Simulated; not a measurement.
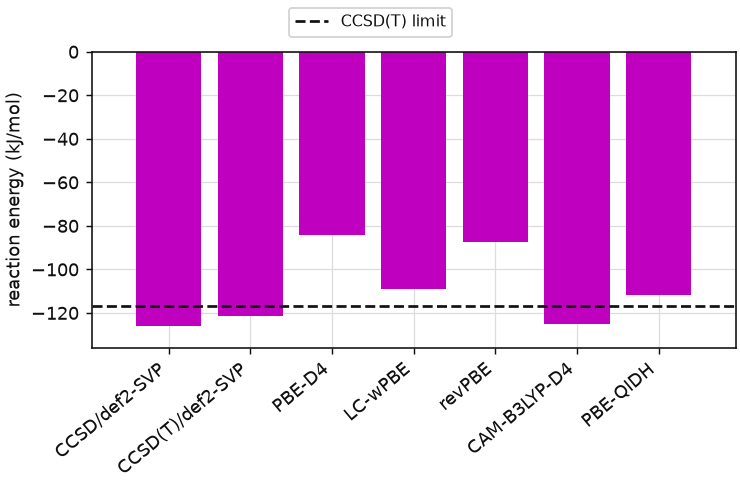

Electronic reaction energy of AlSiH₅SO (O[SiH]([AlH2])S) + CH₅NSi (C1N[SiH2]1) → CH₆AlNSi ([AlH2][N]1C[SiH2]1) + SiH₄SO (O[SiH2]S) (SMILES in brackets) at several levels (functionals in def2-TZVPP unless a basis is named), isolated molecules at PBE0-D4 triple-zeta geometries, minima by their frequencies, no zero-point or thermal terms. The line is frozen-core CCSD(T) at the basis limit (MP2 extrapolated from triple and quadruple zeta, plus CCSD(T) less MP2 in a smaller set). PBE-QIDH holds a correlation term that converges slowly with the basis, so part of the distance to the limit is basis error. No dispersion term is added to LC-wPBE, revPBE and PBE-QIDH. The distance of CCSD/def2-SVP and CCSD(T)/def2-SVP to the limit includes basis error.

> What do zero-point energy and temperature add?

Zero-point change −5.7 kJ/mol; at 298.15 K and 1 bar the CCSD(T) limit plus thermal terms gives an enthalpy of reaction of −122.6 and a free energy of −124.7 kJ/mol (harmonic PBE0-D4 modes, ideal gas).

> Give the values.

```csv
level,kJ/mol,less CCSD(T) limit
CCSD/def2-SVP,−125.9,−9.1
CCSD(T)/def2-SVP,−121.6,−4.7
PBE-D4,−84.0,32.8
LC-wPBE,−108.8,8.1
revPBE,−87.4,29.4
CAM-B3LYP-D4,−125.2,−8.3
PBE-QIDH,−111.8,5.0
CCSD(T) limit,−116.9,0.0
```
